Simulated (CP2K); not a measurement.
# CH4AlClO (SMILES C[O][AlH][Cl]): AM1

Aim: the vertical singlet–triplet gap of CH4AlClO at AM1, from 2 runs. 

The calculation is run with CP2K 2026.2.

11 further runs of the same task are left out: 6 that didn't finish, 5 set aside as unsound or not needed. Runs told in other sessions of the task aren't counted.

### 1 The molecule

CH4AlClO has 8 atoms, charge 0, and is taken as a singlet. As SMILES, `C[O][AlH][Cl]`. The shape is that of a PBE0-D4/def2-TZVP optimisation. This is one conformer, not always the lowest.

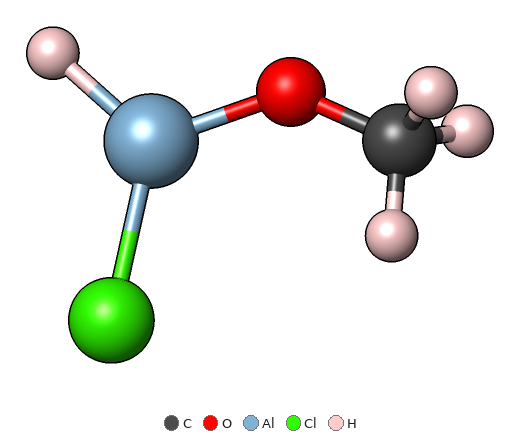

The structure, seen from a chosen angle (carbon dark grey, oxygen red, aluminium light blue, chlorine green, hydrogen pink).

### 2 The energy at AM1

calc.inp

```
&GLOBAL
    PROJECT calc
    RUN_TYPE ENERGY
    PRINT_LEVEL MEDIUM
&END GLOBAL

&FORCE_EVAL
    METHOD QS
    &DFT
        &QS
            METHOD AM1
            EPS_DEFAULT 1.0E-10
            &SE
                &COULOMB
                    CUTOFF [angstrom] 50
                    RC_RANGE [angstrom] 0
                &END COULOMB
                &EXCHANGE
                    CUTOFF [angstrom] 50
                    RC_RANGE [angstrom] 0
                &END EXCHANGE
            &END SE
        &END QS
        &POISSON
            PERIODIC NONE
            POISSON_SOLVER ANALYTIC
        &END POISSON
        &SCF
            SCF_GUESS ATOMIC
            EPS_SCF 1.0E-07
            MAX_SCF 100
            ADDED_MOS 4
            &DIAGONALIZATION
                ALGORITHM STANDARD
            &END DIAGONALIZATION
            &MIXING
                METHOD DIRECT_P_MIXING
                ALPHA 0.4
            &END MIXING
        &END SCF
        &PRINT
            &MOMENTS
                PERIODIC F
                REFERENCE COM
                MAX_MOMENT 1
            &END MOMENTS
            &MO ON
                ENERGIES T
                OCCUPATION_NUMBERS T
                NDIGITS 6
                &EACH
                    QS_SCF 0
                &END EACH
                ADD_LAST NUMERIC
            &END MO
            &HIRSHFELD OFF
            &END HIRSHFELD
        &END PRINT
    &END DFT
    &SUBSYS
        &CELL
            ABC 14.9 16.6 14.1
            PERIODIC NONE
        &END CELL
        &COORD
            SCALED T
            C    0.53541611   0.59283434   0.51857801
            O    0.56985235   0.52062952   0.48247872
            Al   0.53348322   0.42594880   0.46967021
            Cl   0.40379195   0.39654518   0.51584043
            H    0.53448993   0.63872590   0.46286879
            H    0.46704698   0.58594277   0.54602482
            H    0.57823490   0.61464157   0.57616667
            H    0.59620805   0.36127410   0.42383333
        &END COORD
    &END SUBSYS
&END FORCE_EVAL
```

The run is started by

```console
OMP_NUM_THREADS=1 cp2k.psmp -i calc.inp > calc.out 2>&1
```

What it wrote:

```text
CP2K| version string:                                       CP2K version 2026.2
[...]
 GLOBAL| Method name                                                        CP2K
[...]
 GLOBAL| Run type                                                         ENERGY
[...]
                             - Atoms:                                          8
[...]
                             - Spherical basis functions:                     20
[...]
 Number of electrons:                                                         24
[...]
     1 P_Mix/Diag. 0.40E+00    0.0     0.79537394       -29.3289871108 -2.93E+01
[...]
    21 DIIS/Diag.  0.69E-07    0.0     0.00000009       -34.1432453992  7.11E-15
  *** SCF run converged in    21 steps ***
  Core-core repulsion energy [eV]:                           1254.92589399059716
  Core Hamiltonian energy [eV]:                             -1511.58966594082108
  Two-electron integral energy [eV]:                        -1344.84236943403289
  Electronic energy [eV]:                                   -2184.01085065783764
  Total energy [eV]:                                         -929.08495666724048
  Atomic reference energy [eV]:                               924.85504484157525
  Heat of formation [kcal/mol]:                               -97.54409170886781
[...]
 SE_DIPOLE| Moment [Debye]         -0.82231712      -1.13295301       0.04245360
 SE_DIPOLE| Derivative [a.u.]       0.00000000       0.00000000       0.00000000
 ENERGY| Total FORCE_EVAL ( QS ) energy [hartree]            -34.143245399237102
[...]
```

It took 1.2 s on 1 thread of Intel Xeon Platinum 8175M at 2.50GHz (Skylake/Cascade Lake), shared host; peak memory 0.26 GiB.

### 3 The triplet

molecule.inp

```
&GLOBAL
  PROJECT molecule
  RUN_TYPE ENERGY
  PRINT_LEVEL MEDIUM
&END GLOBAL

&FORCE_EVAL
  METHOD Quickstep
  &DFT
    CHARGE 0
    MULTIPLICITY 3
    SPIN_POLARIZED T
    # Quickstep
    &QS
      METHOD AM1
      EPS_DEFAULT 1.0E-10
      &SE
        &COULOMB
          CUTOFF [angstrom] 50
          RC_RANGE [angstrom] 0
        &END COULOMB
        &EXCHANGE
          CUTOFF [angstrom] 50
          RC_RANGE [angstrom] 0
        &END EXCHANGE
      &END SE
    &END QS
    # cluster boundary conditions
    &POISSON
      PERIODIC NONE
      POISSON_SOLVER ANALYTIC
    &END POISSON
    &SCF
      SCF_GUESS ATOMIC
      EPS_SCF 1.0E-07
      MAX_SCF 40
      &OT ON
        MINIMIZER CG
        PRECONDITIONER FULL_SINGLE_INVERSE
      &END OT
      &OUTER_SCF
        EPS_SCF 1.0E-07
        MAX_SCF 10
      &END OUTER_SCF
    &END SCF
    &PRINT
      &MOMENTS
        PERIODIC F
        REFERENCE COM
        MAX_MOMENT 1
      &END MOMENTS
      &MO_CUBES
        NLUMO 3
        NHOMO -1
        WRITE_CUBE F
      &END MO_CUBES
      &HIRSHFELD OFF
      &END HIRSHFELD
    &END PRINT
  &END DFT
  # atoms, cell and kinds
  &SUBSYS
    # vacuum box
    &CELL
      ABC [angstrom] 14.9 16.6 14.1
      PERIODIC NONE
    &END CELL
    &COORD
      SCALED T
      C    0.53541611   0.59283434   0.51857801
      O    0.56985235   0.52062952   0.48247872
      Al   0.53348322   0.42594880   0.46967021
      Cl   0.40379195   0.39654518   0.51584043
      H    0.53448993   0.63872590   0.46286879
      H    0.46704698   0.58594277   0.54602482
      H    0.57823490   0.61464157   0.57616667
      H    0.59620805   0.36127410   0.42383333
    &END COORD
  &END SUBSYS
&END FORCE_EVAL
```

The run is started by

```console
OMP_NUM_THREADS=1 cp2k.psmp -i molecule.inp -o molecule.out
```

What it wrote:

```text
CP2K| version string:                                       CP2K version 2026.2
[...]
 GLOBAL| Method name                                                        CP2K
[...]
 GLOBAL| Run type                                                         ENERGY
[...]
                             - Atoms:                                          8
[...]
                             - Spherical basis functions:                     20
[...]
 Number of electrons:                                                         13
[...]
     1 OT CG       0.80E-01    0.0     0.19386551       -29.8069667371 -2.98E+01
[...]
    18 OT CG       0.51E+00    0.0     0.00000009       -33.9887575675 -1.80E-12
  *** SCF run converged in    18 steps ***
  Core-core repulsion energy [eV]:                           1254.92589399059716
  Core Hamiltonian energy [eV]:                             -1475.81589082806272
  Two-electron integral energy [eV]:                        -1407.98226427827672
  Electronic energy [eV]:                                   -2179.80702296720119
  Total energy [eV]:                                         -924.88112897660403
  Atomic reference energy [eV]:                               924.85504484157525
  Heat of formation [kcal/mol]:                                -0.60151449114179
[...]
 SE_DIPOLE| Moment [Debye]          2.06232701      -0.49616183      -0.95199448
 SE_DIPOLE| Derivative [a.u.]       0.00000000       0.00000000       0.00000000
 *** WARNING in qs_scf_post_se.F:140 :: Printing of MO cube files not ***
 *** implemented for Semi-Empirical method.                           ***
 ENERGY| Total FORCE_EVAL ( QS ) energy [hartree]            -33.988757567497387
[...]
```

Wall time 4.5 s (1 thread of Intel Xeon Platinum 8175M at 2.50GHz (Skylake/Cascade Lake), shared host); peak memory 0.26 GiB.

### 4 Outcome

At AM1:

| quantity | value |
| --- | --- |
| singlet: total energy | -34.14325 Eh |
| singlet: dipole moment | 1.40 D |
| singlet: HOMO energy | -11.18 eV |
| singlet: LUMO energy | -0.39 eV |
| singlet: HOMO–LUMO gap | 10.79 eV |
| singlet: heat of formation | -97.5 kcal/mol |
| triplet: total energy | -33.98876 Eh |
| triplet: dipole moment | 2.33 D |
| triplet: heat of formation | -0.6 kcal/mol |
| vertical energy of the triplet above the singlet | 4.204 eV |

In words: At this shape the triplet lies 4.20 eV (406 kJ/mol) above the singlet.
